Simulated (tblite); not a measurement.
Molecular dynamics, with input and output: CH9OPSi2 (part 1 of 3)

The run: molecular dynamics of CH9OPSi2. Method and program: GFN2-xTB Langevin dynamics, gas phase (tblite 0.8.0).

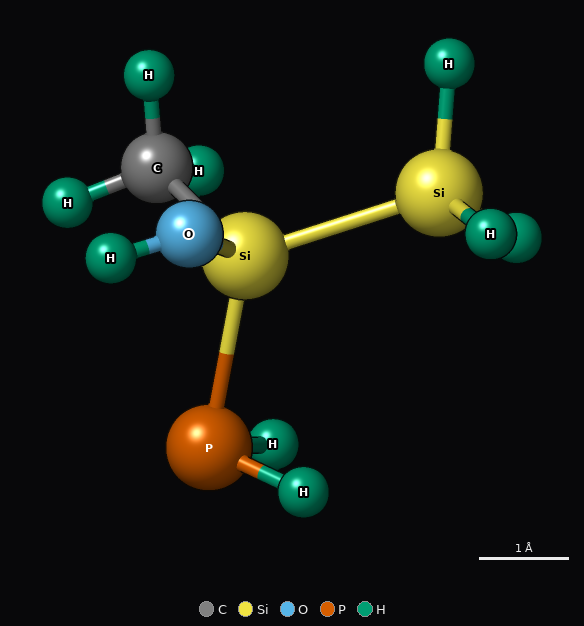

Figure 1. The starting structure (ball-and-stick view, seen at a tilt).

## Input
```
{"job": {"kind": "md", "xc": "GFN2-xTB", "basis": "xTB", "temperature": 600, "steps": 2000, "every": 50}, "charge": 0, "multiplicity": 1}
C     -1.646247     0.044490    -0.948311
Si    -0.210394    -0.138868     0.305855
O     -0.751985     0.155568     1.824206
Si     1.476535     1.447615     0.099009
P      0.318004    -2.344283     0.211166
H     -2.150194     0.999066    -0.826197
H     -2.388394    -0.741344    -0.822836
H     -1.287648    -0.010046    -1.971788
H     -1.409676    -0.392082     2.247769
H      0.943743     2.783084    -0.185587
H      2.306870     1.556982     1.301282
H      2.387623     1.114385    -1.004094
H      0.854229    -2.279530    -1.059475
H      1.556856    -2.195511     0.806835
```

The first line tells a small driver script what to run in tblite; the rest is the geometry in Å.

Hardware: 1 CPU thread, shared host.

Launched with:
```bash
OMP_NUM_THREADS=1 python <driver script> task.json out
```

## The program's output
```
t/fs     T/K      E/eV
    0.0   464.8   -457.09567
   25.0   326.4   -456.56272
   50.0   364.4   -456.42381
   75.0   591.2   -456.48612
  100.0   497.4   -456.21199
  125.0   613.4   -456.29881
  150.0   688.4   -456.65074
  175.0   716.8   -456.32418
  200.0   733.0   -456.20238
  225.0   604.9   -456.25546
  250.0   528.8   -456.40491
  275.0   447.8   -456.42562
  300.0   449.6   -456.57228
  325.0   443.3   -456.36089
  350.0   500.3   -456.35802
  375.0   715.1   -456.54015
  400.0   738.6   -456.55758
  425.0   511.9   -456.15236
  450.0   617.2   -456.12503
  475.0   549.0   -456.26644
  500.0   751.8   -456.45554
  525.0   632.8   -456.04877
  550.0   486.6   -455.73557
  575.0   680.4   -456.01610
  600.0   460.1   -455.69490
  625.0   600.3   -456.31268
  650.0   612.4   -456.34713
  675.0   543.2   -456.19888
  700.0   591.7   -456.24005
  725.0   538.0   -456.26006
  750.0   811.8   -456.41612
  775.0   608.5   -456.09457
  800.0   750.1   -456.03011
  825.0   617.9   -456.18239
  850.0   648.2   -456.47950
  875.0   540.0   -456.43180
  900.0   433.7   -456.27321
  925.0   534.7   -456.35724
  950.0   645.6   -456.62372
  975.0   485.2   -456.62435
 1000.0   588.2   -456.47812
```

## Trajectory as extended XYZ (Å, eV, eV/Å), 41 frames, from step=0 to step=40
```
14
Properties=species:S:1:pos:R:3:forces:R:3 step=0 time_fs=0.0 energy=-457.09567 temperature=464.8
C    -1.6462    0.0445   -0.9483   -0.0039  -0.0036  -0.0022
Si   -0.2104   -0.1389    0.3059   -0.0013   0.0061  -0.0030
O    -0.7520    0.1556    1.8242    0.0005   0.0013   0.0012
Si    1.4765    1.4476    0.0990   -0.0043  -0.0019   0.0011
P     0.3180   -2.3443    0.2112   -0.0007  -0.0005   0.0023
H    -2.1502    0.9991   -0.8262    0.0039   0.0020   0.0006
H    -2.3884   -0.7413   -0.8228   -0.0008  -0.0023   0.0013
H    -1.2876   -0.0100   -1.9718    0.0022   0.0001  -0.0006
H    -1.4097   -0.3921    2.2478   -0.0025  -0.0001   0.0030
H     0.9437    2.7831   -0.1856    0.0028  -0.0029   0.0027
H     2.3069    1.5570    1.3013    0.0024   0.0038  -0.0025
H     2.3876    1.1144   -1.0041   -0.0010   0.0002   0.0015
H     0.8542   -2.2795   -1.0595    0.0023  -0.0012  -0.0040
H     1.5569   -2.1955    0.8068    0.0002  -0.0011  -0.0016
14
Properties=species:S:1:pos:R:3:forces:R:3 step=1 time_fs=25.0 energy=-456.56272 temperature=326.4
C    -1.7757    0.0404   -0.9484   -0.1607  -3.2863   0.8896
Si   -0.2638   -0.1706    0.2515    0.0147  -0.1877   0.0282
O    -0.6961    0.2886    1.7735   -0.2858  -0.0114   0.1918
Si    1.4005    1.4897    0.1957    0.4727  -0.1299   1.2023
P     0.3581   -2.4497    0.1874   -0.3542   0.8543   0.3026
H    -2.2825    0.8917   -0.6303   -0.9384   1.2580   0.1350
H    -2.4646   -0.8959   -0.7712    0.9731   1.6805  -0.2579
H    -1.5865    0.0298   -2.0012    0.2717   0.2460  -0.3036
H    -1.4635    0.2534    2.3641    0.4076  -0.3225  -0.6809
H     0.7815    2.8508    0.3031    0.3536  -0.4771  -0.2117
H     2.3567    1.3705    1.4416   -0.8197   0.1430  -0.9558
H     2.3353    1.2664   -0.9048   -0.0245   0.2363  -0.1955
H     0.9033   -2.3989   -1.0873    0.1313   0.1347   0.1161
H     1.5440   -2.1434    0.8526   -0.0412  -0.1378  -0.2602
14
Properties=species:S:1:pos:R:3:forces:R:3 step=2 time_fs=50.0 energy=-456.42381 temperature=364.4
C    -1.9279    0.0337   -0.8550   -1.0214  -1.2453   0.7551
Si   -0.3320   -0.1906    0.2047    0.2106   0.0340   0.5252
O    -0.7695    0.3334    1.7384   -0.0327  -0.8068  -0.7232
Si    1.3284    1.4794    0.2312   -0.5877   0.6490  -0.8228
P     0.3831   -2.4771    0.1367   -0.6589   0.4893   0.6580
H    -2.6114    0.8331   -0.4318    0.9803  -0.9095  -0.8646
H    -2.5396   -0.9189   -1.0141    0.6593   1.1148   0.6558
H    -1.5576    0.2028   -1.8355   -0.1438   0.8615  -0.7940
H    -1.5786   -0.0606    2.0575   -0.0245   0.0983   0.3454
H     0.6940    2.7778    0.5461   -0.0076  -0.2117   0.1876
H     2.0868    1.0002    1.3443    0.6909   0.0153   0.4620
H     2.1382    1.9706   -0.9234   -0.0659  -0.5636   0.2387
H     1.1137   -2.3738   -1.0218    0.3275   0.1853  -0.0336
H     1.4750   -2.4433    1.0410   -0.3261   0.2893  -0.5896
14
Properties=species:S:1:pos:R:3:forces:R:3 step=3 time_fs=75.0 energy=-456.48612 temperature=591.2
C    -1.8691   -0.0163   -0.8561    1.6617   2.4029   0.8076
Si   -0.2359   -0.1389    0.2478   -1.4732  -1.0225  -0.6851
O    -0.9654    0.1443    1.6591    0.6356   0.9086   0.2403
Si    1.3591    1.4701    0.1989    1.0928   0.2821   1.1963
P     0.3311   -2.3497    0.0895   -0.4018   0.2588   1.3236
H    -2.5261    0.5624   -0.1761    0.1050  -0.2653  -0.9945
H    -2.2419   -0.9512   -1.0309   -1.0791  -2.2336  -0.2825
H    -1.7220    0.4568   -1.8317   -0.1974   0.1837   0.4194
H    -1.4191   -0.2520    2.3714   -0.3417  -0.7148   0.4760
H     0.8058    2.6540    0.9200    0.2885  -0.2080  -0.4826
H     2.6035    1.0833    1.0113   -0.7369   0.1537  -0.2286
H     2.0393    1.6304   -1.0668   -0.1239   0.3255  -0.4838
H     1.0276   -2.1006   -1.0184    0.7698   0.0734  -0.9404
H     1.4274   -2.1730    0.9491   -0.1994  -0.1444  -0.3657
14
Properties=species:S:1:pos:R:3:forces:R:3 step=4 time_fs=100.0 energy=-456.21199 temperature=497.4
C    -1.6625   -0.1355   -0.9826    0.1996   6.6177   0.2489
Si   -0.2892   -0.1470    0.2817    0.9701   0.8208   0.1113
O    -1.0679    0.0349    1.7155    0.3309  -1.4243   0.8605
Si    1.4322    1.5071    0.1616    0.3093   0.1019   0.5383
P     0.3507   -2.2965    0.1054    0.9171  -0.1786  -0.5378
H    -2.5591    0.1943   -0.4392    0.0783  -0.2553  -0.5063
H    -1.7602   -1.0063   -1.4126   -0.7970  -4.1921  -2.3275
H    -1.4731    0.7133   -1.8182   -0.4754  -1.8972   1.6455
H    -1.0331   -0.7920    2.2487   -0.2837   1.1728  -0.3055
H     1.2800    2.8709    0.8431    0.0749  -1.0106  -0.0841
H     2.7479    0.8041    0.6130   -0.9149   0.6671  -0.3293
H     1.5496    1.9999   -1.2115    0.1417  -0.2166  -0.1774
H     1.2167   -2.1608   -1.0149   -0.7594   0.0106   0.3238
H     1.4535   -2.0404    0.8707    0.2086  -0.2163   0.5395
14
Properties=species:S:1:pos:R:3:forces:R:3 step=5 time_fs=125.0 energy=-456.29881 temperature=613.4
C    -1.5005   -0.2437   -1.2636    0.6472   1.9244   0.1576
Si   -0.2911   -0.1113    0.3444   -0.9687  -0.7797   0.2574
O    -1.1773   -0.1137    1.7887    0.5595   0.5778  -0.8834
Si    1.4782    1.4935    0.1544   -0.6427  -0.5744  -0.4143
P     0.4013   -2.3208    0.2160   -0.1567   0.2468  -2.0091
H    -2.5805   -0.2106   -1.0320    0.7612  -0.1456  -0.1506
H    -1.1941   -1.1814   -1.6818   -0.3054  -0.3940  -0.3935
H    -1.2848    0.5817   -2.0538   -0.3651  -1.3158   1.3751
H    -1.5254   -0.7373    2.4347    0.3878   0.0470  -0.7003
H     1.4031    2.3153    1.3124   -0.0928   0.7553   0.6571
H     2.7219    0.7712    0.3666    0.3027  -0.1339  -0.2310
H     1.5499    2.3449   -1.0671   -0.0545  -0.3636   0.3649
H     1.4048   -2.1664   -0.8473   -0.9939  -0.0141   0.9356
H     1.3628   -2.5167    1.1125    0.9214   0.1698   1.0345
14
Properties=species:S:1:pos:R:3:forces:R:3 step=6 time_fs=150.0 energy=-456.65074 temperature=688.4
C    -1.2682   -0.3163   -1.2802    0.7271  -1.0835  -0.9887
Si   -0.3257   -0.1712    0.3559    0.8597  -0.1575  -0.1231
O    -1.2672   -0.0778    1.6928    0.3067   0.7227  -0.2661
Si    1.4752    1.3781    0.1223    0.2611  -0.7076  -0.2846
P     0.4174   -2.3143    0.3411   -0.5949  -0.1494   0.8800
H    -2.2910   -0.5380   -1.0819   -0.7235  -0.6863   0.0405
H    -0.7801   -1.1655   -1.9247   -1.0752   1.6089   1.0386
H    -1.3361    0.5879   -1.8497    0.4139   0.4086  -0.4517
H    -1.7716   -0.8288    1.9635   -0.3148  -0.4194   0.2036
H     1.7813    2.0761    1.3747    0.0219   0.0705  -0.1657
H     2.7320    0.6114   -0.3170   -0.7294   0.4238   0.3863
H     1.2484    2.2693   -1.0374   -0.0356  -0.0007   0.3314
H     1.3197   -2.0815   -0.6203    0.7032   0.1265  -0.5696
H     1.2959   -2.0749    1.3739    0.1798  -0.1567  -0.0308
14
Properties=species:S:1:pos:R:3:forces:R:3 step=7 time_fs=175.0 energy=-456.32418 temperature=716.8
C    -1.1657   -0.3859   -1.3585    2.6365  -3.0457   0.9486
Si   -0.2580   -0.2042    0.3772    0.1601  -0.8590  -1.5746
O    -1.2489    0.0001    1.6095   -1.7048   0.2098   0.9550
Si    1.4607    1.2634    0.0693   -1.2924   2.0375   0.6634
P     0.4956   -2.2967    0.5531   -0.4649  -1.0772   0.2657
H    -2.0101   -1.0695   -1.3693    0.4050  -0.5735   0.0335
H    -0.3241   -0.7126   -2.0843   -1.6946   0.4165   0.9131
H    -1.5736    0.4796   -1.6397   -1.0744   3.4869  -1.3132
H    -2.1986   -0.2424    1.6355    1.0743   0.2045  -0.0769
H     1.9156    2.0284    1.2552    0.0557  -0.3042  -0.1479
H     2.5689    0.6156   -0.5176    0.8909  -0.3644  -0.5945
H     0.7920    2.3959   -0.7091    0.6284  -0.6097   0.0989
H     1.4373   -2.2938   -0.4610    0.2353   0.2084   0.4280
H     1.2993   -2.2645    1.6963    0.1450   0.2701  -0.5993
14
Properties=species:S:1:pos:R:3:forces:R:3 step=8 time_fs=200.0 energy=-456.20238 temperature=733.0
C    -1.0154   -0.5296   -1.4315   -0.2367  -3.6137   1.0195
Si   -0.2287   -0.3214    0.2890   -1.4790  -0.2429   1.0180
O    -1.2820    0.2725    1.4660    0.9013  -0.1058  -0.7551
Si    1.3620    1.2700    0.0783    1.4121  -0.2779  -0.8586
P     0.5212   -2.4528    0.7757    1.2254   1.1808  -0.2836
H    -1.2552   -1.6928   -1.5462    0.1676   2.1341   0.1517
H    -0.2385   -0.3956   -2.1427   -0.0746   0.7027  -0.8136
H    -1.9462   -0.0239   -1.5027   -0.2211   0.5343  -0.6758
H    -2.1296   -0.0258    1.7750   -0.0535  -0.3054  -0.1512
H     2.0008    1.1959    1.4119    0.1006   0.6557  -0.2593
H     2.3837    0.5626   -0.8314   -0.3616   0.2826   0.5686
H     1.2152    2.4478   -0.8351   -0.1598  -0.1202   0.8013
H     1.5615   -2.1843   -0.2282   -0.7583  -0.4719   0.8640
H     1.3656   -1.9788    1.8452   -0.4622  -0.3523  -0.6260
14
Properties=species:S:1:pos:R:3:forces:R:3 step=9 time_fs=225.0 energy=-456.25546 temperature=604.9
C    -0.9126   -0.7409   -1.5816   -1.1790  -1.5304   1.4119
Si   -0.2607   -0.4447    0.2726    0.7428  -0.3207  -0.6079
O    -1.3466    0.4094    1.2019    0.5891  -0.7404  -0.5223
Si    1.3476    1.2583    0.0427   -0.0111  -0.3474   0.7018
P     0.5318   -2.6376    0.8976   -1.6674   0.3537  -0.7576
H    -0.6378   -1.7126   -2.0976   -0.7340   0.7953   1.0945
H    -0.4322   -0.0385   -2.1866    0.1754   1.3879  -0.8033
H    -2.0405   -0.5750   -1.5000    1.5529  -0.3572  -0.7278
H    -1.8428   -0.0111    1.8873   -0.3809  -0.1653   0.2699
H     2.4076    1.6571    0.9802    0.0364  -0.3433   0.2172
H     2.0903    0.8581   -1.1207    0.2809   0.0781  -0.6304
H     0.6628    2.5203   -0.0056   -0.3543   0.4826  -0.3907
H     1.6101   -2.6608    0.0748    0.1778   0.0740  -0.7593
H     1.3641   -2.2068    1.8224    0.7716   0.6331   1.5041
14
Properties=species:S:1:pos:R:3:forces:R:3 step=10 time_fs=250.0 energy=-456.40491 temperature=528.8
C    -0.9044   -0.9705   -1.5113   -0.4156  -0.6451   0.0143
Si   -0.2006   -0.6138    0.2191    0.4909   0.4281  -0.0891
O    -1.3413    0.2335    1.0087   -1.1956  -0.2748   1.5628
Si    1.3425    1.2283    0.0907   -0.8275   1.0322   0.8632
P     0.4982   -2.6759    0.9553   -0.4057   0.9776   0.9118
H    -0.1583   -1.4732   -2.1357   -0.3878  -0.1056   0.1465
H    -1.1215   -0.0293   -1.9964   -0.3202   0.0169  -0.0890
H    -1.8377   -1.5935   -1.4306    0.9560   0.6145  -0.3544
H    -1.9559    0.0624    1.7753    1.1491   0.0271  -1.3984
H     2.2976    1.2596    1.2705   -0.2878  -0.1014  -0.7343
H     1.9029    1.9336   -1.0851    0.2587  -0.6657   0.0456
H     0.3645    2.3637    0.3982    0.4676  -0.5659   0.0677
H     1.3879   -2.4966   -0.0412    0.8257  -0.3276  -0.4490
H     1.3441   -2.0765    1.9337   -0.3080  -0.4104  -0.4976
14
Properties=species:S:1:pos:R:3:forces:R:3 step=11 time_fs=275.0 energy=-456.42562 temperature=447.8
C    -0.9790   -1.1410   -1.5685   -0.9368   3.2852   1.2223
Si   -0.0840   -0.6783    0.0810   -0.9561   0.2377  -0.1931
O    -1.3624   -0.0164    0.9146   -0.0162  -0.9805   0.9862
Si    1.2126    1.2027    0.2020    1.0126   0.4093   0.2576
P     0.5093   -2.6410    1.0272   -0.0309  -0.1454   1.1083
H    -0.3367   -1.0132   -2.3593    1.5739  -0.4718  -1.8350
H    -1.7348   -0.2985   -1.8035    0.6629  -1.4137   0.7280
H    -1.4421   -2.0647   -1.5128   -0.8149  -1.4984  -0.1976
H    -1.8097   -0.5711    1.5762    0.1664   0.5355  -0.5735
H     2.4319    0.8662    1.0262   -0.5522   0.2606   0.0333
H     1.9145    1.3918   -1.0599   -0.0780   0.2337  -0.3718
H     0.6066    2.5063    0.6304    0.2537  -0.6466  -0.1372
H     1.4250   -3.2067    0.1487    0.1866   0.4874   0.1406
H     1.4168   -2.1878    2.0765   -0.4709  -0.2930  -1.1681
14
Properties=species:S:1:pos:R:3:forces:R:3 step=12 time_fs=300.0 energy=-456.57228 temperature=449.6
C    -0.9474   -1.2154   -1.6734   -0.7092   0.4971   0.0231
Si   -0.0709   -0.7230   -0.0731   -0.2173  -0.4098   1.5596
O    -1.3179   -0.2449    0.8785    1.4646   1.3882  -0.0356
Si    1.1845    1.2085    0.2934   -0.7945  -0.7456  -0.0260
P     0.4212   -2.6754    1.1899   -0.7185   0.7145  -0.6631
H    -0.4584   -1.0005   -2.5995    0.5234  -0.2512  -0.3516
H    -1.9073   -0.6652   -1.7514    0.4232  -0.4716   0.2468
H    -1.1270   -2.2687   -1.5293   -0.2924  -0.3190  -0.5753
H    -2.1422   -0.6182    1.0436   -1.4913  -0.9593   0.1839
H     2.3288    1.1429    1.1369    0.7615  -0.1905   0.4439
H     1.5329    1.5980   -1.0226    0.4903   0.5288  -0.9864
H     0.3499    2.2232    0.8696   -0.3619   0.4336   0.1954
H     1.4005   -3.0674    0.3417    0.5968  -0.2512  -0.2243
H     1.2598   -1.9469    1.9841    0.3254   0.0360   0.2096
```

Cost: the tblite run behind this (14 atoms in its input) took 45 s on one thread of Intel Xeon at 2.5 GHz, with a peak memory of 0.18 GiB. The machine was shared with other jobs.
